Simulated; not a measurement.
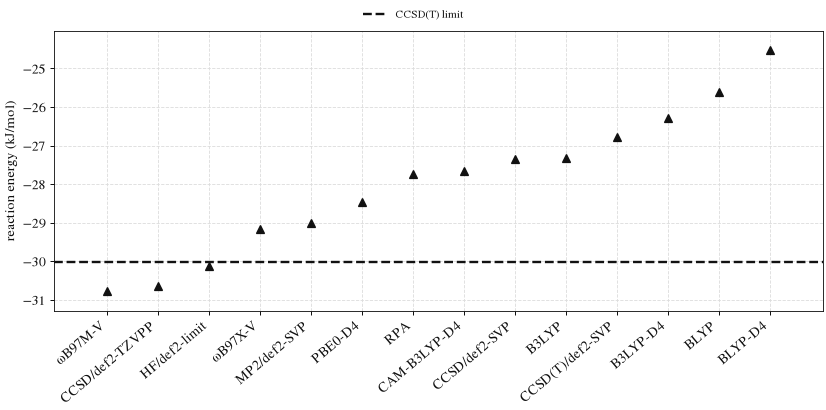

Electronic reaction energy of CH₄BCl₂N (CNB(Cl)Cl) + C₂H₅F (CCF) → C₃H₇F (CCCF) + BNH₂Cl₂ (NB(Cl)Cl) (SMILES in brackets) at several levels (functionals in def2-TZVPP unless a basis is named), isolated molecules at PBE0-D4 triple-zeta geometries, minima by their frequencies, no zero-point or thermal terms. The line is frozen-core CCSD(T) at the basis limit (MP2 extrapolated from triple and quadruple zeta, plus CCSD(T) less MP2 in a smaller set). RPA holds a correlation term that converges slowly with the basis, so part of the distance to the limit is basis error. No dispersion term is added to B3LYP and BLYP. The distance of CCSD/def2-TZVPP, MP2/def2-SVP, CCSD/def2-SVP and CCSD(T)/def2-SVP to the limit includes basis error.

### What range do the values span, the line included?

From −30.8 kJ/mol (ωB97M-V) to −24.5 kJ/mol (BLYP-D4).

### Give the values.

| level | kJ/mol | less CCSD(T) limit |
| --- | --- | --- |
| ωB97M-V | −30.8 | −0.8 |
| CCSD/def2-TZVPP | −30.6 | −0.6 |
| HF/def2-limit | −30.1 | −0.1 |
| ωB97X-V | −29.2 | 0.8 |
| MP2/def2-SVP | −29.0 | 1.0 |
| PBE0-D4 | −28.5 | 1.6 |
| RPA | −27.7 | 2.3 |
| CAM-B3LYP-D4 | −27.7 | 2.4 |
| CCSD/def2-SVP | −27.4 | 2.7 |
| B3LYP | −27.3 | 2.7 |
| CCSD(T)/def2-SVP | −26.8 | 3.2 |
| B3LYP-D4 | −26.3 | 3.7 |
| BLYP | −25.6 | 4.4 |
| BLYP-D4 | −24.5 | 5.5 |
| CCSD(T) limit | −30.0 | 0.0 |

Note: one conformer of each flexible molecule.
